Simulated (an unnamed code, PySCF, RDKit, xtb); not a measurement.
# C2H11AlO2Si: which of the isomers drawn lies lowest?

Which of a sample of isomers of C2H11AlO2Si is the most stable in the gas at 298.15 K, and what are its properties? The sample is small against all isomers, and the most stable one of this formula need not be in it.

Plan: many cheap relaxations first (GFN2-xTB), then density-functional screening, relaxation at PBE0-D4/def2-SVP, vibrations (at GFN2-xTB) and a final energy. The numbers are computed, not measured.

1 further run of the same task is left out (set aside as unsound or not needed).

### Step 1. Drawing up candidates

Isomers were drawn by moving bonds and hydrogen atoms under normal valences; this is a sample, not all of them. O–O, O–halogen and N–halogen bonds and N–N–N chains are not drawn. That gives 12 candidates. 16 further drawn patterns joined in a later round (c410, c423, c961, c910, c784, c723, c306, c713 and others).

```
label                                SMILES     spin
 c061        [CH3][Al@H-]([OH])[OH+]C[SiH3]  singlet
 c085    [CH3][Al@H-]([OH])[CH2][OH+][SiH3]  singlet
 c225          [OH][AlH2-][CH2][OH+]C[SiH3]  singlet
 c319     [CH3][Al@-]([OH2+])([SiH3])[CH2]O  singlet
 c450                C[O+]([AlH3-])CO[SiH3]  singlet
 c514           C[OH+][Al@H-]([SiH3])[CH2]O  singlet
 c552     C[C@@]([OH2+])([SiH3])[AlH2-][OH]  singlet
 c638    [CH3][Al-]([CH3])([OH])[OH+][SiH3]  singlet
 c661   [OH][Al@H-]([CH2][OH2+])[CH2][SiH3]  singlet
 c844             O[CH2][AlH2-][OH+]C[SiH3]  singlet
 c884  [CH3][Al@-]([OH])([SiH3])[CH2][OH2+]  singlet
 c892        C[CH2][Al@H-]([OH])[OH+][SiH3]  singlet
```

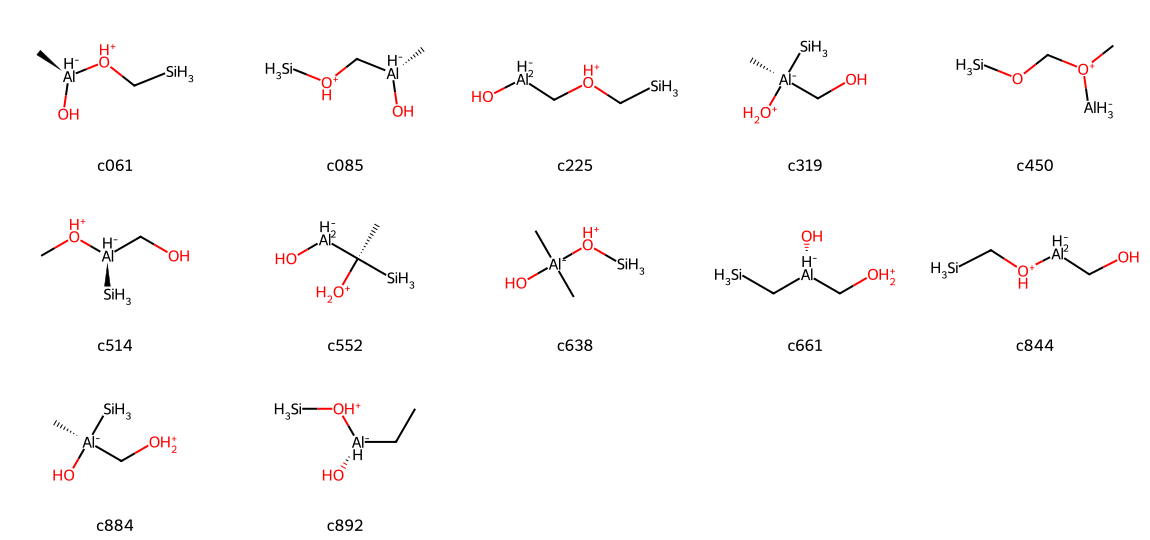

Structural formulas of the candidates.

Candidates are built by distance geometry, with a force field where one applies, in up to four conformers (letters a to d).

### Step 2. Cheap relaxation of all starts

All 74 starts are relaxed the same way. One of them, c844c (drawn by moving bonds, embedded by distance geometry and UFF), in full:

The input, start.xyz:

```xyz
17
c844c
C      0.803777     2.361645    -0.100750
C     -1.481256    -0.886945    -0.141871
Al     0.242546     0.913079    -1.312810
O      1.570197     1.814346     0.950467
O     -0.092503    -0.657171    -0.341354
Si    -2.107497     0.018749     1.429071
H      0.905997     1.431118     1.605298
H      1.538079     3.069915    -0.734083
H     -0.045689     2.979628     0.226608
H      1.350596     0.574769    -2.412266
H     -1.091168     1.373242    -2.080092
H      0.222257    -1.386216    -0.897953
H     -2.103430    -0.591390    -1.045107
H     -1.667802    -1.936394     0.047529
H     -2.062580     1.490618     1.212648
H     -3.517563    -0.353577     1.644824
H     -1.327275    -0.354062     2.540294
```

On the command line:

```
$ xtb start.xyz --gfn 2 --opt
```

What it wrote, cut to the lines that bear on the results:

```text
* xtb version 6.7.1
[...]
          :  # basis functions                  47          :
[...]
          :  # electrons                        38          :
[...]
          :  Hamiltonian                  GFN2-xTB          :
[...]
          :  net charge                          0          :
          :  unpaired electrons                  0          :
[...]
   *** convergence criteria satisfied after 14 iterations ***
[...]
   *** GEOMETRY OPTIMIZATION CONVERGED AFTER 70 ITERATIONS ***
[...]
   *** convergence criteria satisfied after 3 iterations ***
[...]
         ::                     SUMMARY                     ::
         :::::::::::::::::::::::::::::::::::::::::::::::::::::
         :: total energy             -20.827295136251 Eh    ::
         :: gradient norm              0.000437223594 Eh/a0 ::
         :: HOMO-LUMO gap              3.794935320264 eV    ::
         ::.................................................::
         :: SCC energy               -20.996480059237 Eh    ::
         :: -> isotropic ES            0.075500371431 Eh    ::
         :: -> anisotropic ES          0.016143890046 Eh    ::
         :: -> anisotropic XC         -0.001130904171 Eh    ::
         :: -> dispersion             -0.011425337004 Eh    ::
         :: repulsion energy           0.169184922986 Eh    ::
         :: add. restraining           0.000000000000 Eh    ::
         :: total charge              -0.000000000000 e     ::
         :::::::::::::::::::::::::::::::::::::::::::::::::::::
[...]
        19        2.0000           -0.3445497              -9.3757 (HOMO)
        20                         -0.2050884              -5.5807 (LUMO)
[...]
          | TOTAL ENERGY              -20.827295136251 Eh   |
          | GRADIENT NORM               0.000437223594 Eh/α |
          | HOMO-LUMO GAP               3.794935320264 eV   |
           -------------------------------------------------
[...]
```

### Step 3. Distinct minima at GFN2-xTB

74 of the 74 relaxations converged; the search merged 5 into others by its test of bonds and energy. 69 distinct structures remain, the lowest 22 here:

```
label  start                        SMILES after     spin  energy (kcal/mol)        note
c564b  drawn           CC[O+]([SiH3])[AlH2-][OH]  singlet                0.0            
c564a  drawn           CC[O+]([SiH3])[AlH2-][OH]  singlet                0.8            
c784a  drawn            C[O+](C)[AlH2-][O][SiH3]  singlet                4.8            
c892a  drawn      C[CH2][Al@H-]([OH])[OH+][SiH3]  singlet               19.0            
c892c  drawn      C[CH2][Al@H-]([OH])[OH+][SiH3]  singlet               19.1            
c892b  drawn      C[CH2][Al@H-]([OH])[OH+][SiH3]  singlet               20.1            
c892d  drawn      C[CH2][Al@H-]([OH])[OH+][SiH3]  singlet               20.3            
c723a  drawn       C[SiH2][OH+][AlH-]([CH3])[OH]  singlet               20.7            
c723b  drawn       C[SiH2][OH+][AlH-]([CH3])[OH]  singlet               21.1            
c085b  drawn   [CH4].[OH][AlH]1[CH2][O]1[SiH3] ‡  singlet               27.6  fell apart
c638c  drawn  [CH3][Al-]([CH3])([OH])[OH+][SiH3]  singlet               32.1            
c638b  drawn  [CH3][Al-]([CH3])([OH])[OH+][SiH3]  singlet               32.2            
c941a  drawn    [CH4].[OH][AlH][CH2][SiH2][OH] ‡  singlet               36.5  fell apart
c402b  drawn      [CH3][AlH-]([CH3])[OH+][SiH2]O  singlet               37.8            
c402a  drawn      [CH3][AlH-]([CH3])[OH+][SiH2]O  singlet               40.4            
c992a  drawn           C[O+](C[SiH3])[AlH2-][OH]  singlet               41.8            
c992b  drawn           C[O+](C[SiH3])[AlH2-][OH]  singlet               43.1            
c450a  drawn              C[O+]([AlH3-])CO[SiH3]  singlet               43.9            
c450b  drawn              C[O+]([AlH3-])CO[SiH3]  singlet               47.4            
c450d  drawn              C[O+]([AlH3-])CO[SiH3]  singlet               49.5            
c688a  drawn           CC[OH+][AlH-]([OH])[SiH3]  singlet               51.0            
c252b  drawn               C[SiH2]OC[OH+][AlH3-]  singlet               51.3
```

‡ marks the bonded skeleton alone, with all bonds drawn single: no Lewis structure was assigned that passes a check against the bond lengths.

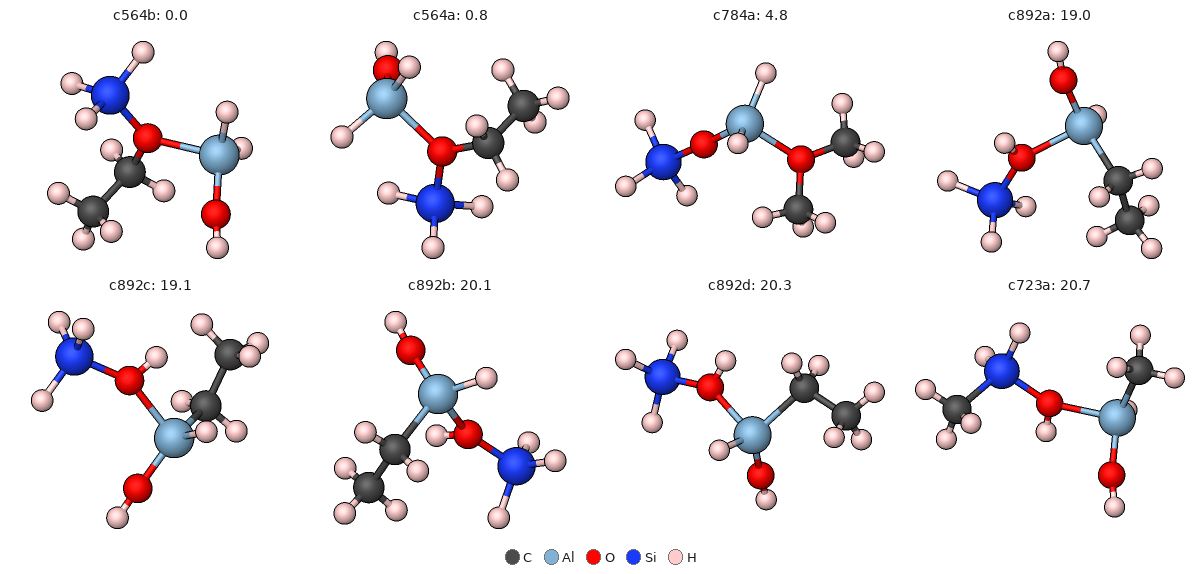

The 8 lowest minima that did not fall apart, with their GFN2-xTB energies in kcal/mol.

### Step 4. Screening with a density functional

A choice of the minima (the low ones first, few conformers of a pattern, up to a cap) and the lowest that fell apart get a single point at r2SCAN-D4/def2-SVP on the tight-binding geometry, and one at HF/STO-3G for comparison. Some singlets are also tried as triplets at the same geometry (label ending in t). Within 30 kcal/mol but not screened, among others: c892b, c892d. The first, c638b:

The input, input.yaml:

```yaml
crystal:
  periodic: [false, false, false]
  atoms:
    - symbol: C
      position_ang: [-1.589325, 0.069112, 0.196812]
    - symbol: C
      position_ang: [1.255350, 1.213734, -1.394508]
    - symbol: Al
      position_ang: [0.236057, -0.320001, -0.535401]
    - symbol: O
      position_ang: [0.609646, -1.841522, -1.058243]
    - symbol: O
      position_ang: [1.304758, -0.191959, 1.184028]
    - symbol: Si
      position_ang: [1.699216, -0.669652, 2.714340]
    - symbol: H
      position_ang: [-1.883776, -0.601345, 1.009425]
    - symbol: H
      position_ang: [-2.357406, -0.039436, -0.572768]
    - symbol: H
      position_ang: [-1.692972, 1.086493, 0.581610]
    - symbol: H
      position_ang: [2.337543, 1.060678, -1.485565]
    - symbol: H
      position_ang: [0.900749, 1.348071, -2.419806]
    - symbol: H
      position_ang: [1.115181, 2.188682, -0.915134]
    - symbol: H
      position_ang: [0.777728, -2.711538, -1.384861]
    - symbol: H
      position_ang: [1.688180, 0.613279, 0.824151]
    - symbol: H
      position_ang: [1.200198, -2.030121, 2.800375]
    - symbol: H
      position_ang: [3.156275, -0.568198, 2.805269]
    - symbol: H
      position_ang: [1.051069, 0.254595, 3.643058]
basis:
  gaussian:
    orbitals: def2-SVP
hamiltonian:
  xc: r2scan
  dispersion: d4
scf:
  lower_state_search: off
output: {orbitals: {seedname: orbitals}}
```

On the command line:

```
$ dft run input.yaml --threads 2 --pin off --max-ram 6090MiB --events-out events.jsonl --progress --plain --runs-dir runs
```

What it wrote, cut to the lines that bear on the results:

```text
Warning: RAYON_NUM_THREADS=2 ignored (pool sized by the plan → 2); use --threads N
Functional definition: r2SCAN
  name "r2SCAN"
[...]
1629 factors; their error is unknown
[...]
mean field -20810.63274645 eV, -764.7766474785 hartree, gradient 1.4e-6 eV, S^2 0.000000; 0 other end points of the search recorded, 0 dependent functions left out
reference -20810.63276065 eV, -764.7766480005 hartree; 33, 33 occupied and 114, 114 virtual orbitals, 1629 factors
Total energy: -20810.73066780 eV, -764.7802460217 hartree
Checks for a lower state left out: stability, starts, cluster_reference, orbital_swaps, neighbouring_geometries, increment
```

It took 4.5 s on 2 threads of Arm Neoverse V2, shared host; peak memory 0.19 GiB.

Relative energies in kcal/mol, each column from its lowest structure that stays in one piece:

```
 label                              SMILES     spin  GFN2-xTB  HF/STO-3G  r2SCAN-D4/def2-SVP
 c723a       C[SiH2][OH+][AlH-]([CH3])[OH]  singlet      20.7        0.0                 0.0
 c723b       C[SiH2][OH+][AlH-]([CH3])[OH]  singlet      21.1        0.0                 0.2
 c638b  [CH3][Al-]([CH3])([OH])[OH+][SiH3]  singlet      32.2        1.6                 2.2
 c892a      C[CH2][Al@H-]([OH])[OH+][SiH3]  singlet      19.0       10.0                13.1
 c892c      C[CH2][Al@H-]([OH])[OH+][SiH3]  singlet      19.1       16.6                17.4
 c784a            C[O+](C)[AlH2-][O][SiH3]  singlet       4.8        8.2                21.9
 c564b           CC[O+]([SiH3])[AlH2-][OH]  singlet       0.0       20.6                23.2
 c564a           CC[O+]([SiH3])[AlH2-][OH]  singlet       0.8       20.5                23.2
 c085b   [CH4].[OH][AlH]1[CH2][O]1[SiH3] ‡  singlet      27.6       40.2                38.5
c638bt  [CH3][Al-]([CH3])([OH])[OH+][SiH3]  triplet         –          –               135.2
c723at       C[SiH2][OH+][AlH-]([CH3])[OH]  triplet         –          –               138.9
```

‡ marks the bonded skeleton alone, with all bonds drawn single: no Lewis structure was assigned that passes a check against the bond lengths.

Measured from c723a, GFN2-xTB misplaces c564b by 44 kcal/mol against r2SCAN-D4/def2-SVP, so minima dropped on its energies alone could hide the lowest isomer.

### Step 5. A second relaxation of flagged starts

The search flagged some starts as rearranged, broken or without a Lewis structure after GFN2-xTB; these are relaxed at r2SCAN-D4/def2-SVP instead (label ending in r). The first, c514ar:

The input, input.yaml:

```yaml
crystal:
  periodic: [false, false, false]
  atoms:
    - {symbol: C, position_ang: [-0.567148, -2.895044, 0.345887]}
    - {symbol: C, position_ang: [1.117614, 0.931877, -0.937090]}
    - {symbol: Al, position_ang: [0.536625, -0.448397, 0.399230]}
    - {symbol: O, position_ang: [-0.426969, -1.787804, -0.491350]}
    - {symbol: O, position_ang: [0.022441, 1.408176, -1.633903]}
    - {symbol: Si, position_ang: [-0.791964, 0.584775, 1.998734]}
    - {symbol: H, position_ang: [0.446076, -3.344260, 0.579775]}
    - {symbol: H, position_ang: [-1.154770, -3.687023, -0.130191]}
    - {symbol: H, position_ang: [-1.072805, -2.654979, 1.310897]}
    - {symbol: H, position_ang: [-1.359615, -1.393677, -0.559001]}
    - {symbol: H, position_ang: [1.806786, -1.084063, 1.068839]}
    - {symbol: H, position_ang: [-2.123681, -0.028339, 2.011721]}
    - {symbol: H, position_ang: [-0.166620, 0.436098, 3.361436]}
    - {symbol: H, position_ang: [-0.898320, 2.043606, 1.678195]}
    - {symbol: H, position_ang: [1.822214, 0.442489, -1.684638]}
    - {symbol: H, position_ang: [1.630312, 1.736376, -0.436579]}
    - {symbol: H, position_ang: [0.285714, 2.069084, -2.274060]}
basis:
  gaussian:
    orbitals: def2-SVP
total_charge: 0
hamiltonian:
  xc: {name: r2SCAN}
  dispersion: d4
scf:
  lower_state_search: off
relax:
  f_tol: 0.01
output: {orbitals: {seedname: orbitals}}
```

On the command line:

```
$ dft run input.yaml --threads 2 --pin off --max-ram 6090MiB --events-out events.jsonl --progress --plain --runs-dir runs
```

What it wrote, cut to the lines that bear on the results:

```text
Warning: RAYON_NUM_THREADS=2 ignored (pool sized by the plan → 2); use --threads N
[...]
[... 2 set-up lines as earlier in the session ...]
[...]
1629 factors; their error is unknown
[...]
mean field -20806.32031285 eV, -764.6181684670 hartree, gradient 5.8e-6 eV, S^2 0.000000; 0 other end points of the search recorded, 0 dependent functions left out
[...]
reference -20806.32032686 eV, -764.6181689815 hartree; 33, 33 occupied and 114, 114 virtual orbitals, 1629 factors
[...]
Atom 13 at    -0.232915     1.785129     3.092999 Å, force     0.000393    -0.000320     0.001516 eV/Å
Atom 14 at     1.840213     0.807327    -1.668688 Å, force     0.001589    -0.003125     0.000219 eV/Å
Atom 15 at     0.672344     1.949066    -0.960696 Å, force    -0.001685     0.000921    -0.000272 eV/Å
Atom 16 at    -0.166685     0.470076    -2.731167 Å, force     0.000329    -0.000248     0.006786 eV/Å
Dipole moment:    -0.251786    -0.380413    -0.917582 e Å
Checks for a lower state left out: stability, starts, cluster_reference, orbital_swaps, neighbouring_geometries, increment
```

It took 2.9 min on 2 threads of Arm Neoverse V2, shared host; peak memory 0.2 GiB.

Energies at r2SCAN-D4/def2-SVP after that relaxation, from the lowest structure of the screen (which was not relaxed at this level):

```
 label                       SMILES     spin  energy (kcal/mol)
c514ar  C[OH+][Al@H-]([SiH3])[CH2]O  singlet               71.2
```

(Continued in part 2 of 3.)
